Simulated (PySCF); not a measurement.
# C6H10O2 (SMILES CCC(=O)OC1CC1): what the fields show

Input file:

```
{"job": {"kind": "nmr", "xc": "PBE0", "basis": "pcSseg-1", "pop": false}, "charge": 0, "multiplicity": 1}
C     -3.158400    -0.416300     0.374600
C     -1.962800    -0.052900    -0.496600
C     -0.745000     0.270400     0.341000
O     -0.766800     0.733400     1.450400
O      0.374900    -0.013000    -0.334600
C      1.612600     0.267200     0.284300
C      2.724400     0.740500    -0.596800
C      2.752000    -0.649000    -0.028200
H     -4.054100    -0.516900    -0.232400
H     -2.979900    -1.355500     0.892200
H     -3.319300     0.358000     1.120100
H     -2.188500     0.842100    -1.082900
H     -1.709700    -0.854000    -1.191400
H      1.493900     0.673200     1.281600
H      3.403300     1.480800    -0.204000
H      2.509900     0.845200    -1.648500
H      3.451100    -0.878600     0.760300
H      2.553700    -1.468300    -0.700900
```

Run with:

```sh
OMP_NUM_THREADS=1 python probes_run.py task.json out
```

Geometry: GFN2-xTB, NEB image 0 of 0 to 8.

Method: PBE0/pcSseg-1, SCF density, gas phase, non-relativistic in PySCF 2.14.0.

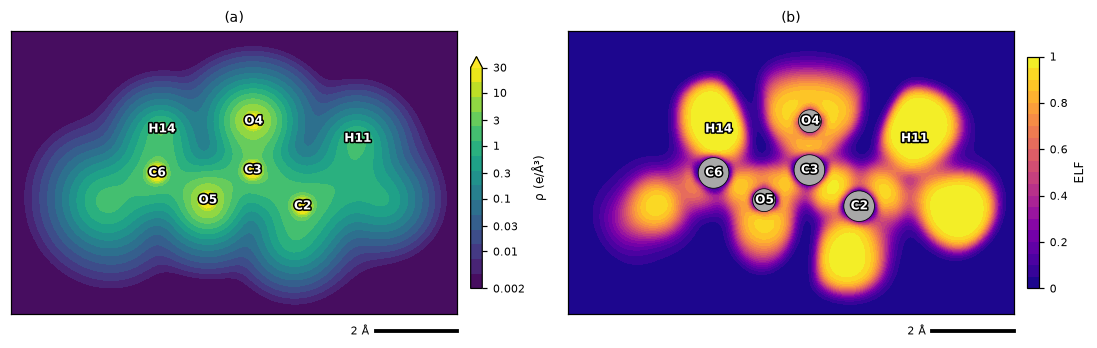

Figure 1. (a) electron density; (b) electron localisation function on the plane of atoms O5, C6 and H14. Grey discs cover the atomic cores in the ELF map.

Describe what can be read from this map.

- Atoms in the plane: C, O and H.
- C–O (1.20 Å): the density is about 3.3 e/Å³ at the midpoint; the ELF peaks at about 0.85 between the atoms; a short, multiple covalent bond.
- C–C (1.51 Å): ρ at the midpoint is about 1.7 e/Å³; the ELF peaks at about 0.95 between the atoms, as expected for a covalent bond.
- C–H (1.08 Å): ρ is about 2.1 e/Å³ halfway; the ELF climbs to about 1 towards the hydrogen, as it does in any bond to H (a covalent bond by its length).
- C–O (1.34 Å): ρ at the midpoint is about 2.4 e/Å³; the ELF peaks at about 0.85 between the atoms, as expected for a polar covalent bond.
- The ELF also peaks beside O5 and O4, away from the bonds: lone-pair regions.

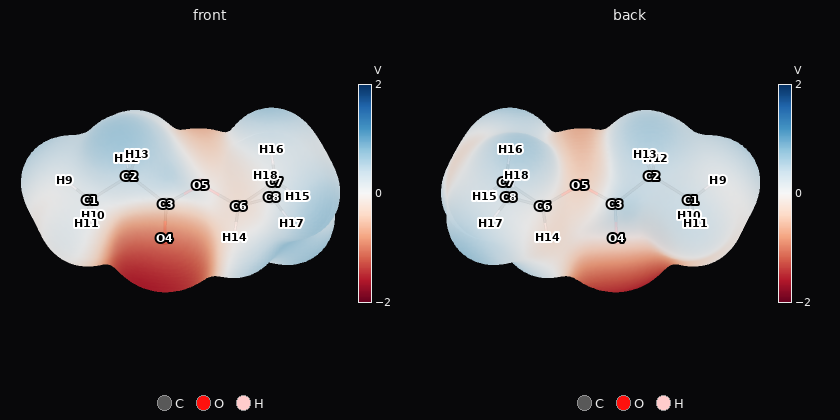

Figure 2. The electrostatic potential painted on the density surface at 0.001 e/bohr³, seen from the front and from behind; red is negative and blue positive.

Which sites attract a positive test charge, and which a negative one?

A positive charge is drawn to the negative regions and a negative charge to the positive ones. The most negative region (about −1.6 V) lies over O4, the most positive (about +0.7 V) over the C and H atoms. O4 is a likely acceptor of a hydrogen bond.

How polar is the molecule by this calculation?

Its dipole moment is 1.91 D.

The PBE0/pcSseg-1 NMR shielding run behind this (18 atoms in its input) took 84 s on one thread of Intel Xeon at 2.5 GHz, with a peak memory of 0.83 GiB. The host was shared, so the time is rough.
